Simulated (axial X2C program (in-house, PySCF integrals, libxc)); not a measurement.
**Relativistic diatomic calculation for GdO**

System: GdO, single determinant with M_S = 4 and |Λ| = 2 (not the lowest found).
Method: PBE0, spin-free X2C-1e, Gd dyall-cv3z, O dyall-av3z (cores contracted) (axial X2C program (in-house, PySCF integrals, libxc)).

**The input**
```
{"zs": [64, 8], "q": 0, "bas": ["dyall-cv3z", "dyall-av3z"], "levels": ["PBE0", "HF", "LDA", "PBE", "r2SCAN0"], "cc": true, "r0": 1.92, "thr": -2.0, "nmax": 140}
```

The line is the task of a batch: nuclear charges, charge, bases, the levels to run, a first guess of the distance and further settings. This report covers PBE0 without spin-orbit coupling. The log is that of the reference distance 1.794 Å, started from orbitals converged before.

Hardware: 2 threads of Arm Neoverse V2, 24 GiB of memory available, shared host.

Launched within a batch (the task file carries these settings):
```bash
python <driver script> task.json out
```

**Output**
```
spin-free X2C-1e  PBE0
basis functions 232  fitting functions 1164  grid points 5074
iter        total energy     max residual
   1     -11345.876859013     2.93e-06
   2     -11345.876859013     5.95e-06
converged
one-electron -15818.68362818  Coulomb 4582.91651016  exact exchange -64.25527590  xc functional -196.87939931  nuclear repulsion 151.02493422
```

**The points of the curve**

| R (Å) | E (hartree) | dipole (D; origin at the first atom, positive when the second is positive) | highest filled (eV) | lowest empty (eV) |
| --- | --- | --- | --- | --- |
| 1.561 | −11345.817851 | −4.44 | −1.67 | −2.00 |
| 1.633 | −11345.849768 | −5.22 | −1.85 | −2.12 |
| 1.686 | −11345.864639 | −5.79 | −1.98 | −2.21 |
| 1.740 | −11345.873265 | −6.32 | −2.13 | −2.30 |
| 1.794 | −11345.876859 | −6.82 | −2.27 | −2.39 |
| 1.857 | −11345.876016 | −7.37 | −2.44 | −2.49 |
| 1.920 | −11345.870994 | −7.87 | −2.61 | −2.59 |
| 2.000 | −11345.860125 | −8.43 | −2.82 | −2.70 |
| 2.099 | −11345.842490 | −8.98 | −3.08 | −2.84 |

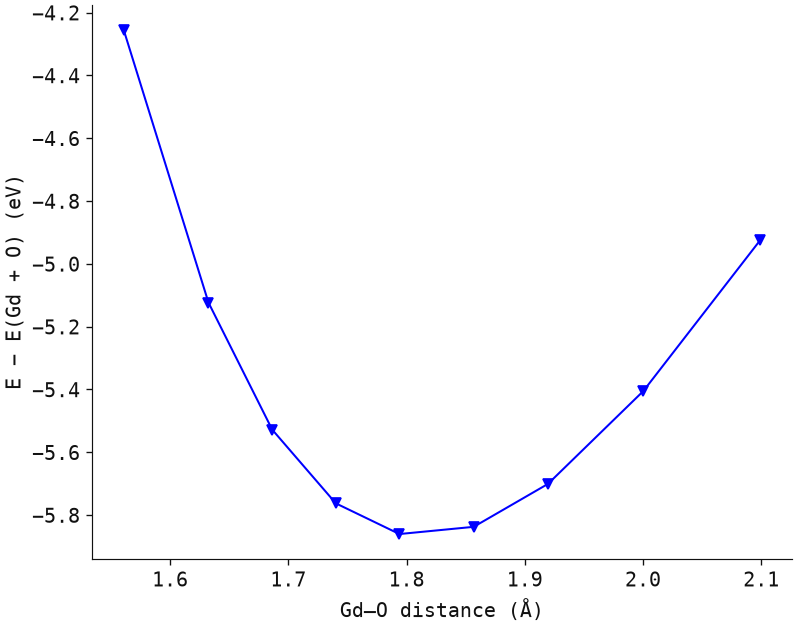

**Figure 1.** Energy at 9 bond lengths, for one set of occupations held fixed; the line joins the points. A polynomial of degree 6 through 9 points gives rₑ = 1.814 Å, ωₑ = 806.1 cm⁻¹, ωₑxₑ = 2.5 cm⁻¹ and Bₑ = 0.3528 cm⁻¹. The minimum lies 5.87 eV below Gd + O, each computed as one determinant at the same level.

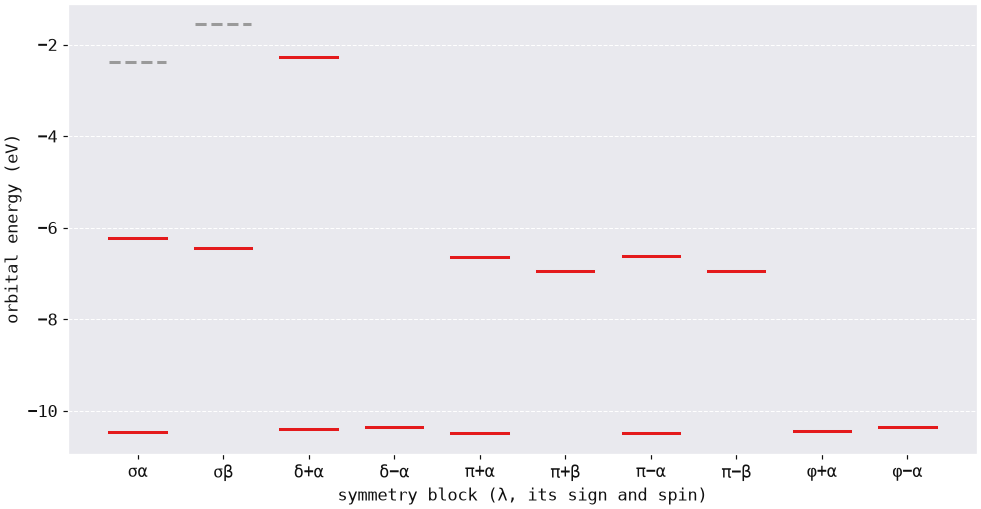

**Figure 2.** Orbital energies near the frontier at 1.79 Å, filled (solid) and empty (dashed); a label such as π−α means λ = −1 and α spin. The highest filled orbital (δ+α; 97 % Gd d) lies at −2.27 eV, the lowest empty one (σα; 72 % Gd s, 11 % Gd p) at −2.39 eV.

**Summary**

- outcome: converged
- bond length rₑ: 1.814 Å
- ωₑ: 806.1 cm⁻¹
- energy at the minimum: −11345.87712 hartree
- depth below the fragments: 5.87 eV
- largest ⟨S²⟩ along the curve: 20.06
- wall time: 4.5 s (CPU time 9 s)

**Notes**

Caveats: at some distances an empty level lies below a filled one, since the occupations are held fixed.
